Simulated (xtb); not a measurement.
**C4H7F (SMILES C[C@@H]1C[C@H]1F) at 3 levels**

We compute a comparison of 3 runs (GFN-FF, GFN2-xTB, GFN1-xTB) of C4H7F. 

The calculation is run with xtb 6.7.1.

2 further runs of the same task are left out: 2 set aside as unsound or not needed.

## 1. The molecule

C4H7F: 12 atoms, total charge 0, spin state singlet. As SMILES, `C[C@@H]1C[C@H]1F`. The coordinates come from a GFN2-xTB relaxation.

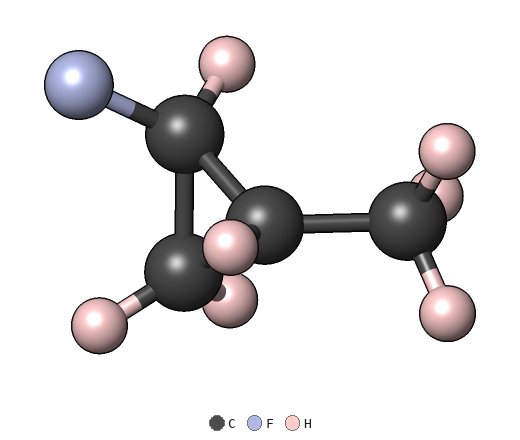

The structure, seen from a chosen angle (carbon dark grey, fluorine light blue, hydrogen pink).

## 2. Energy and forces at GFN-FF (run 1)

input.xyz reads:

```xyz
12

C      0.657650     0.241220     1.329120
C      0.024400    -0.499500     0.179070
C      0.277620    -0.070070    -1.241870
C     -1.062260     0.145290    -0.617140
F     -2.101190    -0.632600    -1.044320
H      0.077620     0.099750     2.239340
H      1.666130    -0.129040     1.504280
H      0.713010     1.305890     1.115490
H     -0.083320    -1.565250     0.339670
H      0.893270     0.798010    -1.421170
H      0.356270    -0.834490    -1.998890
H     -1.419210     1.140790    -0.383590
```

The run is started by

```sh
xtb input.xyz --grad --gff > run.log 2> xtb.err
```

Standard output:

```text
* xtb version 6.7.1
[...]
         ::                     SUMMARY                     ::
         :::::::::::::::::::::::::::::::::::::::::::::::::::::
         :: total energy              -1.871865456326 Eh    ::
         :: gradient norm              0.047401707876 Eh/a0 ::
         ::.................................................::
         :: bond energy               -1.980543453132 Eh    ::
         :: angle energy               0.045176136586 Eh    ::
         :: torsion energy             0.006541871053 Eh    ::
         :: repulsion energy           0.089749552778 Eh    ::
         :: electrostat energy        -0.028203637291 Eh    ::
         :: dispersion energy         -0.004844513820 Eh    ::
         :: HB energy                  0.000000000000 Eh    ::
         :: XB energy                  0.000000000000 Eh    ::
         :: bonded atm energy          0.000258587499 Eh    ::
         :: external energy            0.000000000000 Eh    ::
         :: add. restraining           0.000000000000 Eh    ::
         :: total charge              -0.000000000000 e     ::
[...]
molecular dipole:
                 x           y           z       tot (Debye)
 q only:        1.107       0.383       0.490       3.228
           -------------------------------------------------
          | TOTAL ENERGY               -1.871865456326 Eh   |
          | GRADIENT NORM               0.047401707876 Eh/α |
           -------------------------------------------------
########################################################################
[WARNING] Runtime exception occurred
-1- gfnff_setup: Could not read topology file.
########################################################################
[...]
```

Standard error:

```text
normal termination of xtb
```

Run time: 0.014 s. Hardware: 1 thread of Arm Neoverse V1, shared host.

## 3. Energy and forces at GFN2-xTB (run 2)

.CHRG reads:

```
0
```

.UHF reads:

```
0
```

struc.tmol reads:

```
$coord
      1.242778385860      0.455839735782      2.511672786763  c
      0.046109317441     -0.943918199251      0.338393257137  c
      0.524625766719     -0.132413109553     -2.346794182389  c
     -2.007380473145      0.274558308647     -1.166225580552  c
     -3.970673635802     -1.195440746438     -1.973478786469  f
      0.146680541793      0.188500180931      4.231739299919  h
      3.148529388023     -0.243850259122      2.842677214752  h
      1.347393624119      2.467774448888      2.107970594759  h
     -0.157451980704     -2.957893816570      0.641883272752  h
      1.688035655344      1.508020344713     -2.685622076534  h
      0.673252726420     -1.576957553739     -3.777354653253  h
     -2.681918213330      2.155780665712     -0.724880044145  h
$end
```

The run is started by

```sh
xtb --gfn 2 --grad --json -- struc.tmol | tee run.log
```

Standard output:

```text
* xtb version 6.7.1
[...]
          :  # basis functions                  27          :
[...]
          :  # electrons                        30          :
[...]
          :  Hamiltonian                  GFN2-xTB          :
[...]
          :  net charge                          0          :
          :  unpaired electrons                  0          :
[...]
   *** convergence criteria satisfied after 9 iterations ***
[...]
         ::                     SUMMARY                     ::
         :::::::::::::::::::::::::::::::::::::::::::::::::::::
         :: total energy             -16.840750681632 Eh    ::
         :: gradient norm              0.000914713377 Eh/a0 ::
         :: HOMO-LUMO gap              9.516683169913 eV    ::
         ::.................................................::
         :: SCC energy               -17.038007891994 Eh    ::
         :: -> isotropic ES            0.015312198206 Eh    ::
         :: -> anisotropic ES          0.001393851123 Eh    ::
         :: -> anisotropic XC          0.003052480918 Eh    ::
         :: -> dispersion             -0.005341274870 Eh    ::
         :: repulsion energy           0.197257210363 Eh    ::
         :: add. restraining           0.000000000000 Eh    ::
         :: total charge               0.000000000000 e     ::
         :::::::::::::::::::::::::::::::::::::::::::::::::::::
[...]
        15        2.0000           -0.4147261             -11.2853 (HOMO)
        16                         -0.0649944              -1.7686 (LUMO)
[...]
     #   Z          covCN         q      C6AA      α(0)
     1   6          3.752    -0.110    22.655     6.788
     2   6          3.856    -0.027    21.017     6.520
     3   6          3.806    -0.084    22.090     6.691
     4   6          3.664     0.140    18.566     6.180
     5   9          0.784    -0.253    11.799     4.058
     6   1          0.925     0.047     2.357     2.401
     7   1          0.925     0.048     2.351     2.398
     8   1          0.925     0.042     2.417     2.431
     9   1          0.925     0.053     2.288     2.365
    10   1          0.926     0.046     2.376     2.410
    11   1          0.926     0.057     2.235     2.338
    12   1          0.925     0.041     2.430     2.438
[...]
          | TOTAL ENERGY              -16.840750681632 Eh   |
          | GRADIENT NORM               0.000914713377 Eh/α |
          | HOMO-LUMO GAP               9.516683169913 eV   |
           -------------------------------------------------
[...]
```

Standard error:

```text
normal termination of xtb
```

Wall time 0.026 s (1 thread of Arm Neoverse V1, shared host).

## 4. Energy and gradient at GFN1-xTB (run 3)

struc.xyz reads:

```xyz
12

C      0.65765000     0.24122000     1.32912000
C      0.02440000    -0.49950000     0.17907000
C      0.27762000    -0.07007000    -1.24187000
C     -1.06226000     0.14529000    -0.61714000
F     -2.10119000    -0.63260000    -1.04432000
H      0.07762000     0.09975000     2.23934000
H      1.66613000    -0.12904000     1.50428000
H      0.71301000     1.30589000     1.11549000
H     -0.08332000    -1.56525000     0.33967000
H      0.89327000     0.79801000    -1.42117000
H      0.35627000    -0.83449000    -1.99889000
H     -1.41921000     1.14079000    -0.38359000
```

The run is started by

```sh
xtb struc.xyz --chrg 0 -u 0 --json --gfn1 --grad --parallel 1 > xtb.out
```

Standard output:

```text
* xtb version 6.7.1
[...]
          :  # basis functions                  34          :
[...]
          :  # electrons                        30          :
[...]
          :  Hamiltonian                  GFN1-xTB          :
[...]
          :  net charge                          0          :
          :  unpaired electrons                  0          :
[...]
   *** convergence criteria satisfied after 9 iterations ***
[...]
         ::                     SUMMARY                     ::
         :::::::::::::::::::::::::::::::::::::::::::::::::::::
         :: total energy             -17.354296655383 Eh    ::
         :: gradient norm              0.012345885763 Eh/a0 ::
         :: HOMO-LUMO gap              8.307432270782 eV    ::
         ::.................................................::
         :: SCC energy               -17.540457252068 Eh    ::
         :: -> electrostatic           0.020410872274 Eh    ::
         :: repulsion energy           0.189482812128 Eh    ::
         :: dispersion energy         -0.003322215443 Eh    ::
         :: halogen bond corr.         0.000000000000 Eh    ::
         :: add. restraining           0.000000000000 Eh    ::
         :: total charge               0.000000000000 e     ::
         :::::::::::::::::::::::::::::::::::::::::::::::::::::
[...]
        15        2.0000           -0.4451463             -12.1130 (HOMO)
        16                         -0.1398538              -3.8056 (LUMO)
[...]
     #   Z sym  total        # sym  WBO       # sym  WBO       # sym  WBO
 ---------------------------------------------------------------------------
     1   6      3.996 --     2      1.016     8      0.987     7      0.983
                             6      0.983
     2   6      3.948 --     1      1.016     9      0.972     4      0.967
                             3      0.959
     3   6      3.946 --    10      0.980    11      0.978     4      0.973
                             2      0.959
     4   6      3.839 --     3      0.973    12      0.969     2      0.967
                             5      0.907
     5   9      1.008 --     4      0.907
     6   1      1.005 --     1      0.983
     7   1      1.006 --     1      0.983
     8   1      1.003 --     1      0.987
     9   1      1.003 --     2      0.972
[...]
          | TOTAL ENERGY              -17.354296655383 Eh   |
          | GRADIENT NORM               0.012345885763 Eh/α |
          | HOMO-LUMO GAP               8.307432270782 eV   |
           -------------------------------------------------
[...]
```

Standard error:

```text
normal termination of xtb
```

Wall time 0.026 s (1 thread of Arm Neoverse V1, shared host).

## 5. All runs side by side

| run | level | energy (Eh) | dipole moment (D) | dispersion energy (kJ/mol) | largest force (eV/Å) | wall time |
| --- | --- | --- | --- | --- | --- | --- |
| 1 | GFN-FF | -1.871865 | 3.23 | -12.72 | 2.036 | 0.014 s |
| 2 | GFN2-xTB | -16.840751 | 2.44 | -14.02 | 0.027 | 0.026 s |
| 3 | GFN1-xTB | -17.354297 | 2.23 | -8.72 | 0.355 | 0.026 s |

## 6. Outcome

```
                       quantity         value
            run 3: total energy  -17.35430 Eh
           run 3: dipole moment        2.23 D
             run 3: HOMO energy     -12.11 eV
             run 3: LUMO energy      -3.81 eV
           run 3: HOMO–LUMO gap       8.31 eV
       run 3: dispersion energy  -8.72 kJ/mol
run 3: largest force on an atom    0.355 eV/Å
```

**Reading.** The dipole moment (its size) runs from 2.23 D (GFN1-xTB) to 3.23 D (GFN-FF). Force-field and semi-empirical energies have zeros of their own, so their totals don't compare. All runs together took 0.066 s, the longest 0.026 s.
